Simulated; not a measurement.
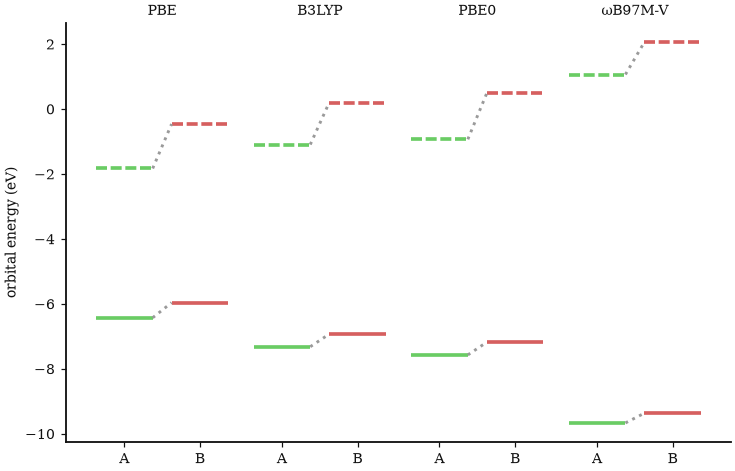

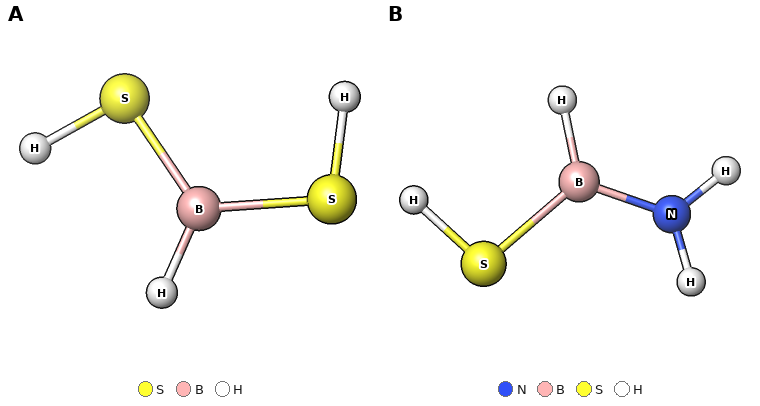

One change: A, BH₃S₂ (SMILES SBS), becomes B, BNH₄S (SMILES NBS). SH on B is replaced by NH₂. HOMO (solid) and LUMO (dashed) computed in def2-TZVPP at PBE0-D4/def2-TZVP geometries, both minima by their frequencies, gas phase. Empty levels above zero depend strongly on the basis.

### What does the change do to HOMO and LUMO?

PBE: the HOMO rises by 0.47 eV, the LUMO rises by 1.37 eV, and the separation goes from 4.60 to 5.50 eV. B3LYP: the HOMO rises by 0.39 eV, the LUMO rises by 1.29 eV, and the separation goes from 6.23 to 7.13 eV. PBE0: the HOMO rises by 0.39 eV, the LUMO rises by 1.42 eV, and the separation goes from 6.64 to 7.67 eV. ωB97M-V: the HOMO rises by 0.30 eV, the LUMO rises by 0.99 eV, and the separation goes from 10.73 to 11.42 eV.

### Do the functionals agree on the effect?

They agree on the direction for both levels; the HOMO shift lies between 0.30 and 0.47 eV and the LUMO shift between 0.99 and 1.42 eV, while the separations themselves differ by up to 6.1 eV between functionals.
